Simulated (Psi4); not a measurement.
## AlH$_{2}$O$_{2}$F: single-point calculation

AlH$_{2}$O$_{2}$F, computed with HF/aug-cc-pVDZ, RHF (Psi4 1.11).

The geometry comes from this level: PBE0-D4/def2-TZVP.

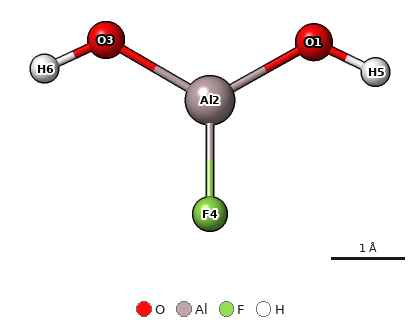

Fig. 1: The structure (ball-and-stick view, seen at a tilt; atoms are numbered from 1 in the order of the input). Sticks mark near contacts. Bond lengths as drawn: Al–F 1.65 Å, Al–O 1.68 Å and H–O 0.96 Å.

## Input (run.py)
```python
import psi4

psi4.set_memory('1600 MB')
psi4.set_num_threads(1)
psi4.core.set_output_file('psi4.out', False)

molecule = psi4.geometry("""
0 1
O     -0.572600     1.327600    -0.678800
Al    -0.045500    -0.145500    -0.067500
O      1.058000    -0.139600     1.199000
F     -0.598500    -1.564400    -0.695900
H     -1.198300     1.397500    -1.397100
H      1.399100    -0.939600     1.594000
symmetry c1
""")

options = {'basis': 'aug-cc-pVDZ', 'reference': 'rhf', 'scf_type': 'df', 'soscf': True}
psi4.set_options(options)

result, w = psi4.energy('hf', molecule=molecule, return_wfn=True)
print('E =', round(result, 9))
```

Launch command:
```bash
python run.py
```

## Log
```
=> Loading Basis Set <=

    Name: AUG-CC-PVDZ
    Role: ORBITAL
    Keyword: BASIS

         ---------------------------------------------------------
                                   SCF
                              RHF Reference
                        1 Threads,   1525 MiB Core
         ---------------------------------------------------------

  ==> Geometry <==

    Molecular point group: c1
    Full point group: C1

    Geometry (in Angstrom), charge = 0, multiplicity = 1:

       Center              X                  Y                   Z               Mass
    ------------   -----------------  -----------------  -----------------  -----------------
         O           -0.514690678332     1.504925741828    -0.597244546562    15.994914619570
         AL           0.012409321668     0.031825741828     0.014055453438    26.981538530000
         O            1.115909321668     0.037725741828     1.280555453438    15.994914619570
         F           -0.540590678332    -1.387074258172    -0.614344546562    18.998403162730
         H           -1.140390678332     1.574825741828    -1.315544546562     1.007825032230
         H            1.457009321668    -0.762274258172     1.675555453438     1.007825032230

  Running in c1 symmetry.

  Rotational constants: A =      0.22352  B =      0.21797  C =      0.11036 [cm^-1]
  Rotational constants: A =   6701.10426  B =   6534.46854  C =   3308.36872 [MHz]
  Nuclear repulsion =  161.360137223680454

  Charge       = 0
  Multiplicity = 1
  Electrons    = 40
  Nalpha       = 20
  Nbeta        = 20

  ==> Algorithm <==

  SCF Algorithm Type is DF.
  DIIS enabled.
  MOM disabled.
  Fractional occupation disabled.
  Guess Type is SAD.
  Energy threshold   = 1.00e-06
  Density threshold  = 1.00e-06
  Integral threshold = 1.00e-12

  ==> Primary Basis <==

  Basis Set: AUG-CC-PVDZ
    Blend: AUG-CC-PVDZ
    Number of shells: 48
    Number of basis functions: 114
    Number of Cartesian functions: 122
    Spherical Harmonics?: true
    Max angular momentum: 2

   => Loading Basis Set <=

    Name: (AUG-CC-PVDZ AUX)
    Role: JKFIT
    Keyword: DF_BASIS_SCF

  ==> Integral Setup <==

  DFHelper Memory: AOs need 0.047 GiB; user supplied 1.118 GiB.
  SCF_SUBTYPE=INCORE selected. In-core MEM_DF algorithm will be used.
  Using in-core AOs.

  ==> MemDFJK: Density-Fitted J/K Matrices <==

    J tasked:                   Yes
    K tasked:                   Yes
    wK tasked:                   No
    Memory [MiB]:              1144
    Algorithm:                 Core
    Schwarz Cutoff:           1E-12
    Mask sparsity (%):       0.0000
    Fitting Condition:        1E-10

   => Auxiliary Basis Set <=

  Basis Set: (AUG-CC-PVDZ AUX)
    Blend: AUG-CC-PVDZ-JKFIT
    Number of shells: 148
    Number of basis functions: 450
    Number of Cartesian functions: 523
    Spherical Harmonics?: true
    Max angular momentum: 3

  Minimum eigenvalue in the overlap matrix is 2.3696202288E-04.
  Reciprocal condition number of the overlap matrix is 3.2915967612E-05.
    Using symmetric orthogonalization.

  ==> Pre-Iterations <==

  SCF Guess: Superposition of Atomic Densities via on-the-fly atomic UHF (no occupation information).

   -------------------------
    Irrep   Nso     Nmo
   -------------------------
     A        114     114
   -------------------------
    Total     114     114
   -------------------------

  ==> Iterations <==

                           Total Energy        Delta E     RMS |[F,P]|

   @DF-RHF iter SAD:  -490.87880336721480   -4.90879e+02   0.00000e+00
   @DF-RHF iter   1:  -492.24211125505394   -1.36331e+00   7.00565e-03 DIIS/ADIIS
   @DF-RHF iter   2:  -492.37598493904250   -1.33874e-01   4.84224e-03 DIIS/ADIIS
   @DF-RHF iter   3:  -492.48070783973355   -1.04723e-01   2.63317e-04 SOSCF, nmicro=5
   @DF-RHF iter   4:  -492.48133962938175   -6.31790e-04   3.15843e-06 SOSCF, nmicro=5
   @DF-RHF iter   5:  -492.48133968999036   -6.06086e-08   3.63503e-08 SOSCF, nmicro=conv
  Energy and wave function converged.

  ==> Post-Iterations <==

    Orbital Energies [Eh]
    ---------------------

    Doubly Occupied:

       1A    -58.519914     2A    -26.275258     3A    -20.563315
       4A    -20.563306     5A     -4.932421     6A     -3.249459
       7A     -3.248204     8A     -3.247272     9A     -1.553195
      10A     -1.329760    11A     -1.320149    12A     -0.724194
      13A     -0.678387    14A     -0.671027    15A     -0.635165
      16A     -0.631584    17A     -0.542509    18A     -0.530634
      19A     -0.523411    20A     -0.504555

    Virtual:

      21A      0.026215    22A      0.028751    23A      0.034587
      24A      0.043591    25A      0.069642    26A      0.088225
      27A      0.135424    28A      0.136383    29A      0.155526
      30A      0.166485    31A      0.175742    32A      0.179795
      33A      0.180166    34A      0.204947    35A      0.215731
      36A      0.257227    37A      0.258879    38A      0.263538
      39A      0.278371    40A      0.279069    41A      0.286523
      42A      0.336277    43A      0.361473    44A      0.377473
      45A      0.402858    46A      0.416849    47A      0.418898
      48A      0.432850    49A      0.463144    50A      0.473760
      51A      0.491091    52A      0.498209    53A      0.521508
      54A      0.546220    55A      0.568276    56A      0.568748
      57A      0.605158    58A      0.623160    59A      0.640439
      60A      0.712541    61A      0.713222    62A      0.749908
      63A      0.941975    64A      0.985853    65A      0.994293
      66A      1.083166    67A      1.112701    68A      1.123984
      69A      1.158405    70A      1.179867    71A      1.196749
      72A      1.238458    73A      1.241411    74A      1.274077
      75A      1.409312    76A      1.472025    77A      1.493744
      78A      1.544420    79A      1.545175    80A      1.566946
      81A      1.649145    82A      1.650418    83A      1.716454
      84A      1.748798    85A      1.845183    86A      1.900866
      87A      2.068647    88A      2.125071    89A      2.160981
      90A      2.187632    91A      2.373467    92A      2.407811
      93A      2.443789    94A      2.482819    95A      2.719524
      96A      2.741768    97A      2.949849    98A      2.977396
      99A      3.195387   100A      3.654088   101A      3.697861
     102A      3.727683   103A      3.731056   104A      3.742615
     105A      3.753946   106A      3.779890   107A      3.792709
     108A      4.264396   109A      4.312111   110A      4.931469
     111A      4.984278   112A      5.022635   113A      5.078353
     114A      5.159342

    Final Occupation by Irrep:
              A
    DOCC [    20 ]
    NA   [    20 ]
    NB   [    20 ]

  @DF-RHF Final Energy:  -492.48133968999036

   => Energetics <=

    Nuclear Repulsion Energy =            161.3601372236804536
    One-Electron Energy =               -1007.1955171800670996
    Two-Electron Energy =                 353.3540402663962823
    Total Energy =                       -492.4813396899903637

Computation Completed

Properties will be evaluated at   0.000000,   0.000000,   0.000000 [a0]

Properties computed using the SCF density matrix

 Multipole Moments:

 ------------------------------------------------------------------------------------
     Multipole            Electronic (a.u.)      Nuclear  (a.u.)        Total (a.u.)
 ------------------------------------------------------------------------------------

 L = 1.  Multiply by 2.5417464519 to convert [e a0] to [Debye]
 Dipole X            :         -0.9147127            0.7981690           -0.1165436
 Dipole Y            :         -2.3470463            2.0481412           -0.2989050
 Dipole Z            :         -1.0398582            0.9072918           -0.1325664
 Magnitude           :                                                    0.3471318

 ------------------------------------------------------------------------------------

	total time  =          1 seconds =       0.02 minutes
```

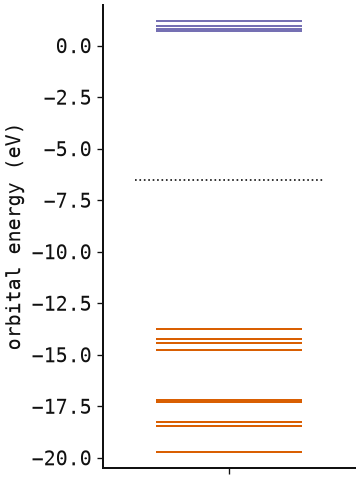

Fig. 2: Orbital energies near the frontier; the dotted line parts filled from empty levels, and levels within 0.02 eV of each other stand side by side. Highest filled −13.73 eV, lowest empty 0.71 eV, 14.44 eV apart.

## Results in brief

| quantity | value |
| --- | --- |
| outcome | converged |
| total energy | −492.481340 hartree |
| basis functions | 114 |
| HOMO | −13.73 eV |
| LUMO | 0.71 eV |
| dipole moment | 0.88 D |
| hardware | 1 thread of AMD EPYC (Zen 5), 16 GiB of memory available, shared host |
| wall time | 2.1 s |
| peak memory | 0.31 GiB |
